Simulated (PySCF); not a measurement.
Input file:

```
{"job": {"kind": "uv", "xc": "CAM-B3LYP", "basis": "def2-SVPD", "nstates": 8, "ntriplets": 3}, "charge": 0, "multiplicity": 1}
Br     3.073360    -1.466114    -0.020002
C      1.354429    -0.629115    -0.012990
C      1.273557     0.700669    -0.174732
C      0.023155     1.403376    -0.180954
C     -1.195787     0.850736    -0.030311
Ge    -1.373759    -1.059829     0.222460
O      0.393285    -1.498965     0.158954
H      2.180773     1.266663    -0.305317
H      0.099861     2.475783    -0.321488
H     -2.068590     1.484537    -0.052265
H     -1.797776    -1.610051     1.566974
H     -1.961310    -1.918376    -0.876358
```

Run with:

```sh
OMP_NUM_THREADS=1 python probes_run.py task.json out
```

Geometry: GFN2-xTB.

Computed with CAM-B3LYP/def2-SVPD, SCF density, gas phase in PySCF 2.14.0.

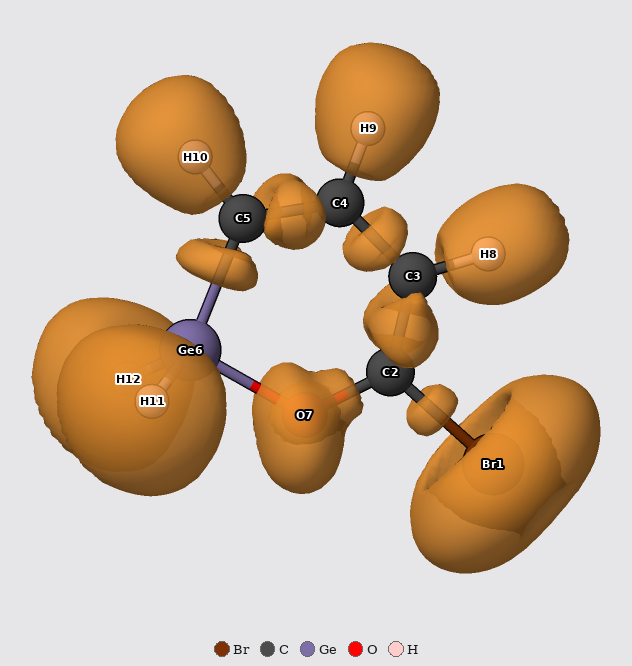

C₄H₅BrGeO (SMILES BrC1=CC=[CH][GeH2][O]1). Isosurface of the electron localisation function at 0.75 (orange), seen across its widest extent. Only the valence region is drawn (cores and ρ < 0.01 e/Å³ removed).

What do the ELF domains correspond to?

At this value the surface marks out one region between bonded Br–C atoms (shared pairs), three regions between bonded C–C atoms (shared pairs), five regions around hydrogen nuclei, one lobe of the valence shell of C pointing towards Ge (polar bonds), one region on O in which the atom's valence shell and bonds are merged and one ring or bowl of non-bonding electrons around Br.

Values along some short contacts:
C–O (1.31 Å): the ELF peaks at about 0.90 between the atoms; a polar covalent bond. C–C (1.34 Å): the ELF peaks at about 0.95 between the atoms; a multiple bond.

The TDDFT CAM-B3LYP/def2-SVPD run behind this (12 atoms in its input) took 2.1 min (wall time) on one thread of Arm Neoverse N1, with a peak memory of 1 GiB. The host was shared with other jobs.
